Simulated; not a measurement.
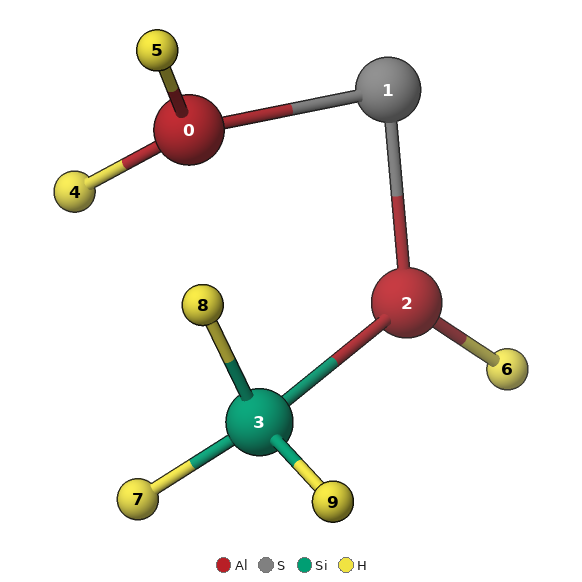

Starting geometry of the run. Atoms are numbered from 0, in the order of the input.

The calculation was set up as follows.

```yaml
crystal:
  periodic: [false, false, false]
  atoms:
    - {symbol: Al, position_ang: [-0.967817, 1.086674, -0.923729]}
    - {symbol: S, position_ang: [1.134493, 1.841285, -1.053186]}
    - {symbol: Al, position_ang: [1.833785, -0.019250, -0.230400]}
    - {symbol: Si, position_ang: [-0.070060, -1.020314, 0.964965]}
    - {symbol: H, position_ang: [-1.277745, -0.207860, -1.792332]}
    - {symbol: H, position_ang: [-2.083362, 2.101951, -0.451252]}
    - {symbol: H, position_ang: [3.319546, -0.551150, -0.259002]}
    - {symbol: H, position_ang: [-0.696855, -2.291369, 0.522973]}
    - {symbol: H, position_ang: [-1.167152, 0.037384, 0.775075]}
    - {symbol: H, position_ang: [0.058365, -1.028453, 2.449787]}
basis:
  gaussian: {orbitals: def2-SVP}
hamiltonian: {xc: {name: r2SCAN}}
md: {timestep: 2 fs, n_steps: 50, ensemble: nvt_nose_hoover, temperature: 500, initial_velocities: maxwell_boltzmann, seed: 557}
```

Command:

```sh
dft run in.yaml --threads 2 --pin off --events-out ev --progress --plain --max-ram 4352MiB
```

Output (its end):

```
mean field -31992.90481348 eV, -1175.7175663257 hartree, gradient 1.5e-5 eV, S^2 0.000000; 1 other end points of the search recorded, 0 dependent functions left out
the calculation of the forces begins
reference -31992.90482719 eV, -1175.7175668296 hartree; 31, 31 occupied and 71, 71 virtual orbitals, 1135 factors
md step    50: t =   100.00 fs  T =   359.9 K  F+E_penalty+E_count = -31992.90481348 eV  E_kin = 0.372173 eV  conserved = -31992.68547119 eV  (27 SCF iters)
Total energy: -31992.90482719 eV, -1175.7175668296 hartree
Atom 0 at    -0.950423     1.193870    -1.047562 Å, force     0.106046     0.797047     1.142148 eV/Å
Atom 1 at     1.144033     1.883656    -1.075399 Å, force     0.356429    -0.169899    -0.011330 eV/Å
Atom 2 at     1.747268    -0.032374    -0.223462 Å, force    -0.540347     0.173178     0.279394 eV/Å
Atom 3 at    -0.029663    -1.148858     1.092601 Å, force     0.835960     0.537854     0.103480 eV/Å
Atom 4 at    -1.408202     0.220089    -2.082668 Å, force    -0.407370    -1.028358    -1.057314 eV/Å
Atom 5 at    -1.948080     1.936684    -0.096969 Å, force    -0.201989     0.236855     0.085714 eV/Å
Atom 6 at     3.145031    -0.638664    -0.307208 Å, force     0.905378    -0.189460    -0.152999 eV/Å
Atom 7 at    -0.150460    -2.616718     0.850859 Å, force    -0.329920     0.055739     0.040553 eV/Å
Atom 8 at    -1.172734    -0.314293     0.586794 Å, force    -0.567164    -0.228279     0.048952 eV/Å
Atom 9 at     0.108503    -0.810771     2.573710 Å, force    -0.157023    -0.184676    -0.478598 eV/Å
Dipole moment:     0.029683    -0.351581     0.144036 e Å
```

Self-consistency was reached.

Run time: the run behind this (10 atoms in its input) took 3.9 min of wall time on 2 threads of Arm Neoverse V1. The host was shared, so the time is rough. The program was a development build.
